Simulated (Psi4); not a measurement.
Single-point calculation, with input and output: C₃H₇Cl

The run: single-point calculation of C₃H₇Cl, SMILES CCCCl. Method and program: HF/3-21G, RHF (Psi4 1.11).

The geometry comes from this level: PBE0-D4/def2-TZVP.

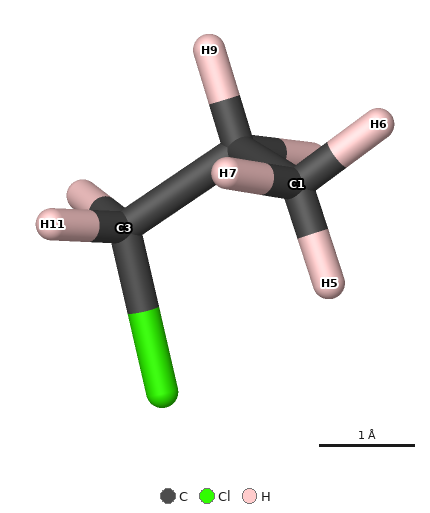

Figure 1. The structure (stick view, seen at a tilt; atoms are numbered from 1 in the order of the input). Bond lengths as drawn: C–C 1.51 to 1.52 Å, C–Cl 1.79 Å and C–H 1.09 to 1.10 Å.

### Key numbers

```csv
quantity,value
outcome,converged
total energy,−574.328446 hartree
basis functions,54
HOMO,−11.64 eV
LUMO,5.76 eV
dipole moment,2.64 D
hardware,"1 thread of Intel Xeon (Sapphire Rapids), 16 GiB of memory available, shared host"
wall time,1.9 s
peak memory,0.2 GiB
```

### Input file (run.py)
```python
import psi4

psi4.set_memory(1600000000)
psi4.set_num_threads(1)
psi4.core.set_output_file('c3h7cl.out', False)

with open('c3h7cl.xyz') as f:
    atoms = ''.join(f.readlines()[2:])
m = psi4.geometry('0 1\n' + atoms + 'symmetry c1')

psi4.set_options({
    'puream': True,
    'e_convergence': 1e-09,
    'd_convergence': 1e-08,
    'scf_type': 'pk',
})

E, wfn = psi4.energy("scf/3-21G", molecule=m, return_wfn=True)
psi4.oeprop(wfn, "MULLIKEN_CHARGES", "WIBERG_LOWDIN_INDICES", "DIPOLE")
print('E =', round(E, 9))
```

### File c3h7cl.xyz
```
11
C3H7Cl
C     -0.811400     1.004000     0.042600
C     -0.136300    -0.246800     0.573600
C      0.973200    -0.768100    -0.310500
Cl     0.367700    -1.319700    -1.901800
H     -1.275800     0.816000    -0.927000
H     -1.588000     1.349300     0.727700
H     -0.090500     1.816700    -0.083200
H     -0.872100    -1.041800     0.726600
H      0.310900    -0.042500     1.554000
H      1.471500    -1.627200     0.136700
H      1.716000     0.003200    -0.518100
```

Launched with:
```bash
python run.py
```

### Output
```
=> Loading Basis Set <=

    Name: 3-21G
    Role: ORBITAL
    Keyword: BASIS

         ---------------------------------------------------------
                                   SCF
                              RHF Reference
                        1 Threads,   1525 MiB Core
         ---------------------------------------------------------

  ==> Geometry <==

    Molecular point group: c1
    Full point group: C1

    Geometry (in Angstrom), charge = 0, multiplicity = 1:

       Center              X                  Y                   Z               Mass
    ------------   -----------------  -----------------  -----------------  -----------------
         C           -0.975881976355     1.580691053051     0.827054849671    12.000000000000
         C           -0.300781976355     0.329891053051     1.358054849671    12.000000000000
         C            0.808718023645    -0.191408946949     0.473954849671    12.000000000000
         CL           0.203218023645    -0.743008946949    -1.117345150329    34.968852682000
         H           -1.440281976355     1.392691053051    -0.142545150329     1.007825032230
         H           -1.752481976355     1.925991053051     1.512154849671     1.007825032230
         H           -0.254981976355     2.393391053051     0.701254849671     1.007825032230
         H           -1.036581976355    -0.465108946949     1.511054849671     1.007825032230
         H            0.146418023645     0.534191053051     2.338454849671     1.007825032230
         H            1.307018023645    -1.050508946949     0.921154849671     1.007825032230
         H            1.551518023645     0.579891053051     0.266354849671     1.007825032230

  Running in c1 symmetry.

  Rotational constants: A =      0.39993  B =      0.11120  C =      0.09563 [cm^-1]
  Rotational constants: A =  11989.72852  B =   3333.64200  C =   2866.79475 [MHz]
  Nuclear repulsion =  163.291933760511938

  Charge       = 0
  Multiplicity = 1
  Electrons    = 42
  Nalpha       = 21
  Nbeta        = 21

  ==> Algorithm <==

  SCF Algorithm Type is PK.
  DIIS enabled.
  MOM disabled.
  Fractional occupation disabled.
  Guess Type is SAD.
  Energy threshold   = 1.00e-09
  Density threshold  = 1.00e-08
  Integral threshold = 1.00e-12

  ==> Primary Basis <==

  Basis Set: 3-21G
    Blend: 3-21G
    Number of shells: 36
    Number of basis functions: 54
    Number of Cartesian functions: 54
    Spherical Harmonics?: true
    Max angular momentum: 1

  ==> Integral Setup <==

  Using in-core PK algorithm.
   Calculation information:
      Number of atoms:                  11
      Number of AO shells:              36
      Number of primitives:             63
      Number of atomic orbitals:        54
      Number of basis functions:        54

      Integral cutoff                 1.00e-12
      Number of threads:                 1

  Performing in-core PK
  Using 2206710 doubles for integral storage.
  We computed 200091 shell quartets total.
  Whereas there are 222111 unique shell quartets.

  ==> DiskJK: Disk-Based J/K Matrices <==

    J tasked:                  Yes
    K tasked:                  Yes
    wK tasked:                  No
    Memory [MiB]:             1144
    Schwarz Cutoff:          1E-12

  Minimum eigenvalue in the overlap matrix is 1.4133827528E-02.
  Reciprocal condition number of the overlap matrix is 3.0489215752E-03.
    Using symmetric orthogonalization.

  ==> Pre-Iterations <==

  SCF Guess: Superposition of Atomic Densities via on-the-fly atomic UHF (no occupation information).

   -------------------------
    Irrep   Nso     Nmo
   -------------------------
     A         54      54
   -------------------------
    Total      54      54
   -------------------------

  ==> Iterations <==

                        Total Energy        Delta E     RMS |[F,P]|

   @RHF iter SAD:  -573.73926289684835   -5.73739e+02   0.00000e+00
   @RHF iter   1:  -574.27685351532125   -5.37591e-01   5.12774e-03 DIIS/ADIIS
   @RHF iter   2:  -574.32312882448946   -4.62753e-02   1.81573e-03 DIIS/ADIIS
   @RHF iter   3:  -574.32805755539096   -4.92873e-03   3.80281e-04 DIIS/ADIIS
   @RHF iter   4:  -574.32843755659792   -3.80001e-04   5.61021e-05 DIIS
   @RHF iter   5:  -574.32844523859080   -7.68199e-06   1.47856e-05 DIIS
   @RHF iter   6:  -574.32844572385329   -4.85262e-07   2.46892e-06 DIIS
   @RHF iter   7:  -574.32844574043872   -1.65854e-08   8.68454e-07 DIIS
   @RHF iter   8:  -574.32844574264516   -2.20643e-09   2.35159e-07 DIIS
   @RHF iter   9:  -574.32844574286355   -2.18392e-10   3.67759e-08 DIIS
   @RHF iter  10:  -574.32844574286992   -6.36646e-12   1.35504e-08 DIIS
   @RHF iter  11:  -574.32844574287083   -9.09495e-13   3.48259e-09 DIIS
  Energy and wave function converged.

  ==> Post-Iterations <==

    Orbital Energies [Eh]
    ---------------------

    Doubly Occupied:

       1A   -104.082893     2A    -11.240710     3A    -11.185690
       4A    -11.163771     5A    -10.478733     6A     -7.942631
       7A     -7.938278     8A     -7.938178     9A     -1.153110
      10A     -1.046289    11A     -0.925967    12A     -0.812452
      13A     -0.657053    14A     -0.642801    15A     -0.591853
      16A     -0.541596    17A     -0.518582    18A     -0.502964
      19A     -0.478933    20A     -0.429275    21A     -0.427784

    Virtual:

      22A      0.211655    23A      0.257646    24A      0.294144
      25A      0.310270    26A      0.331625    27A      0.338512
      28A      0.353386    29A      0.366450    30A      0.404025
      31A      0.443269    32A      0.742096    33A      0.805813
      34A      0.810821    35A      0.842998    36A      0.903726
      37A      0.949864    38A      0.974073    39A      1.021895
      40A      1.047800    41A      1.061905    42A      1.119756
      43A      1.223683    44A      1.267790    45A      1.318660
      46A      1.331571    47A      1.357448    48A      1.374124
      49A      1.393645    50A      1.424076    51A      1.427857
      52A      1.889099    53A      2.202297    54A      2.430348

    Final Occupation by Irrep:
              A
    DOCC [    21 ]
    NA   [    21 ]
    NB   [    21 ]

  @RHF Final Energy:  -574.32844574287083

   => Energetics <=

    Nuclear Repulsion Energy =            163.2919337605119381
    One-Electron Energy =               -1113.8416704945602760
    Two-Electron Energy =                 376.2212909911775114
    Total Energy =                       -574.3284457428708265

Computation Completed

Properties will be evaluated at   0.000000,   0.000000,   0.000000 [a0]

Properties computed using the SCF density matrix

 Multipole Moments:

 ------------------------------------------------------------------------------------
     Multipole            Electronic (a.u.)      Nuclear  (a.u.)        Total (a.u.)
 ------------------------------------------------------------------------------------

 L = 1.  Multiply by 2.5417464519 to convert [e a0] to [Debye]
 Dipole X            :          1.7997998           -1.5729003            0.2268995
 Dipole Y            :         -5.2922833            5.6586417            0.3663584
 Dipole Z            :         -6.7423629            7.6862790            0.9439161
 Magnitude           :                                                    1.0376316

 ------------------------------------------------------------------------------------

	total time  =          1 seconds =       0.02 minutes

Properties will be evaluated at   0.000000,   0.000000,   0.000000 [a0]
OEProp: No title given, name of density matrix used for the following properties is 'SCF density'

 Multipole Moments:

 ------------------------------------------------------------------------------------
     Multipole            Electronic (a.u.)      Nuclear  (a.u.)        Total (a.u.)
 ------------------------------------------------------------------------------------

 L = 1.  Multiply by 2.5417464519 to convert [e a0] to [Debye]
 Dipole X            :          1.7997998           -1.5729003            0.2268995
 Dipole Y            :         -5.2922833            5.6586417            0.3663584
 Dipole Z            :         -6.7423629            7.6862790            0.9439161
 Magnitude           :                                                    1.0376316

 ------------------------------------------------------------------------------------
  Mulliken Charges: (a.u.)
   Center  Symbol    Alpha    Beta     Spin     Total
       1     C     3.29211  3.29211  0.00000 -0.58423
       2     C     3.21677  3.21677  0.00000 -0.43354
       3     C     3.29583  3.29583  0.00000 -0.59165
       4    CL     8.51284  8.51284  0.00000 -0.02567
       5     H     0.38435  0.38435  0.00000  0.23130
       6     H     0.39559  0.39559  0.00000  0.20883
       7     H     0.40066  0.40066  0.00000  0.19868
       8     H     0.38299  0.38299  0.00000  0.23403
       9     H     0.38735  0.38735  0.00000  0.22530
      10     H     0.36445  0.36445  0.00000  0.27110
      11     H     0.36707  0.36707  0.00000  0.26586

   Total alpha = 21.00000, Total beta = 21.00000, Total charge = -0.00000

  Wiberg Bond Indices using Orthogonal Lowdin Orbitals:

  Irrep: 1 Size: 11 x 11

                 1                   2                   3                   4                   5

    1     0.00000000000000     1.06474564823452     0.02183122203824     0.00623809031968     0.96280930641914
    2     1.06474564823452     0.00000000000000     1.05721849733273     0.03840068279453     0.01200415699361
    3     0.02183122203824     1.05721849733273     0.00000000000000     1.07342710163379     0.00240995926769
    4     0.00623809031968     0.03840068279453     1.07342710163379     0.00000000000000     0.00631871726302
    5     0.96280930641914     0.01200415699361     0.00240995926769     0.00631871726302     0.00000000000000
    6     0.96618619385300     0.01404519950490     0.01096038814927     0.00028078487935     0.00686429115204
    7     0.96715032753650     0.01185347770632     0.00233610897448     0.00008397976440     0.00669300649505
    8     0.01189519272520     0.94428135849451     0.01241352067888     0.00438319653763     0.00175854613074
    9     0.01184061680593     0.93765995194439     0.01665767686653     0.01747706221703     0.01180976928209
   10     0.01016694163667     0.01482513559654     0.94824174583502     0.02238692741097     0.00015404626824
   11     0.00295271506311     0.01310116177692     0.94704496000088     0.02234181459435     0.00003922027586

                 6                   7                   8                   9                  10

    1     0.96618619385300     0.96715032753650     0.01189519272520     0.01184061680593     0.01016694163667
    2     0.01404519950490     0.01185347770632     0.94428135849451     0.93765995194439     0.01482513559654
    3     0.01096038814927     0.00233610897448     0.01241352067888     0.01665767686653     0.94824174583502
    4     0.00028078487935     0.00008397976440     0.00438319653763     0.01747706221703     0.02238692741097
    5     0.00686429115204     0.00669300649505     0.00175854613074     0.01180976928209     0.00015404626824
    6     0.00000000000000     0.00670522425785     0.00166605316811     0.00173705833467     0.00058128424243
    7     0.00670522425785     0.00000000000000     0.01202984936666     0.00185010954056     0.00011993828852
    8     0.00166605316811     0.01202984936666     0.00000000000000     0.00695312075751     0.00169256754575
    9     0.00173705833467     0.00185010954056     0.00695312075751     0.00000000000000     0.00184754583139
   10     0.00058128424243     0.00011993828852     0.00169256754575     0.00184754583139     0.00000000000000
   11     0.00016488895651     0.00112398012376     0.01225172911753     0.00117715004805     0.00778421064470

                11

    1     0.00295271506311
    2     0.01310116177692
    3     0.94704496000088
    4     0.02234181459435
    5     0.00003922027586
    6     0.00016488895651
    7     0.00112398012376
    8     0.01225172911753
    9     0.00117715004805
   10     0.00778421064470
   11     0.00000000000000

  Atomic Valences:

 #  #
 Irrep: 1
      1:    4.025816254631998
      2:    4.108135270378985
      3:    4.092541180777514
      4:    1.191338357414757
      5:    1.010861019547495
      6:    1.009191366498133
      7:    1.009946002054105
      8:    1.009325134522515
      9:    1.009010061628150
     10:    1.007800343300222
     11:    1.007981830601670
```

### Standard output
```
E = -574.328445743
```

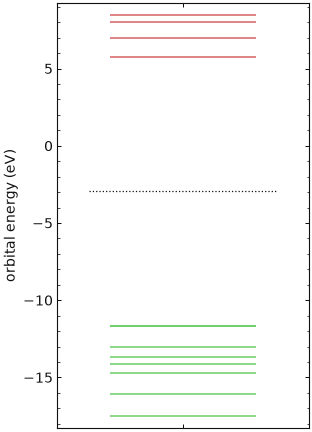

Figure 2. Orbital energies near the frontier; the dotted line parts filled from empty levels, and levels within 0.02 eV of each other stand side by side. Highest filled −11.64 eV, lowest empty 5.76 eV, 17.40 eV apart.
